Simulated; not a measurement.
## Electronic structure of CHClF2Ge (SMILES [F][Ge][C@H](F)Cl) in real space

```xyz
6

C     0.0470    0.2062    0.5138
Cl    1.9004    0.1011    0.2996
F    -0.2783    0.6066   -2.2293
F    -0.2436    0.5318    1.7896
Ge    0.0453    1.7083   -0.8824
H    -0.3296   -0.7994    0.2733
```

Geometry: B3LYP-D3(BJ)/def2-SVP.

All numbers below come from isolated molecule in a Gaussian basis; Kohn-Sham density functional theory, functional PBE0.

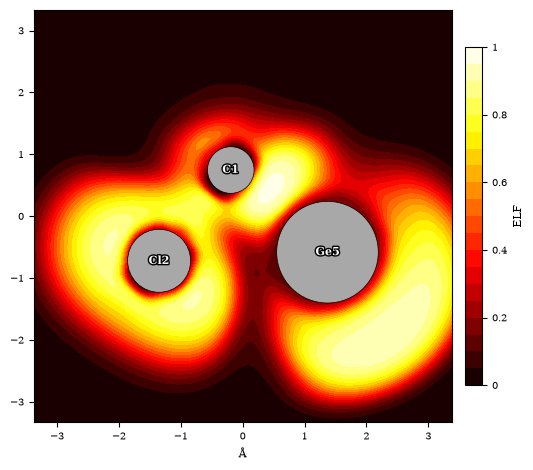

Figure 1. ELF on the plane of atoms Cl2, C1 and Ge5. Grey discs cover the atomic cores.

Q: Describe what can be read from this map.

A:
- The plane passes through C, Cl and Ge nuclei.
- C–Cl (1.87 Å): the ELF peaks at about 0.85 between the atoms; a covalent bond.
- C–Ge (2.05 Å): the ELF peaks at about 0.95 in the valence shell of C, 0.7 Å from its nucleus, and is about 0.75 at the midpoint.
- The ELF also peaks beside Cl2, away from the bonds: lone-pair regions.

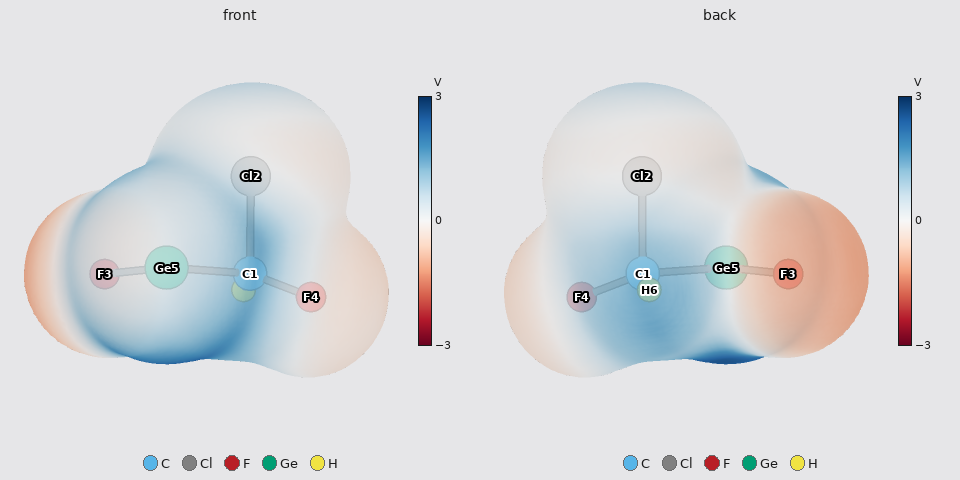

Figure 2. The molecular electrostatic potential painted on the density surface at 0.002 e/bohr³, seen from the front and from behind; the colour scale runs from red (negative) to blue (positive).

Q: Where is the surface potential most negative and most positive?

A: The most negative region (about −1.2 V) lies over F3, the most positive (about +2.5 V) over Ge5. Cl2 shows a σ-hole: about +0.6 V at the tip opposite its bond, against about +0.1 V on its flanks.

Q: How polar is the molecule by this calculation?

A: Its dipole moment is 1.08 D.

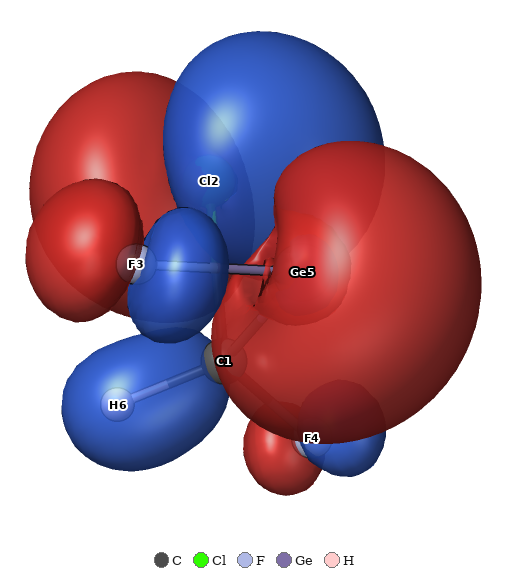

Figure 3. The HOMO−1 at ±0.08 Å⁻³ᐟ² (blue and red are the two phases), seen at an oblique angle.

Q: Where does this orbital lie, and at what energy?

A: By Hirshfeld shares it lies mainly on Cl2 (about 55 %), Ge5 (about 25 %) and F3 (about 10 %). Its energy is −9.35 eV.

The run behind this (6 atoms in its input) took 17 s (wall time) on one thread of Arm Neoverse V1. The command was `dft run input.yaml --threads 1 --pin off --max-ram 2610MiB --events-out events.jsonl --progress --plain --runs-dir runs`. The host was shared, and the program was a development build.
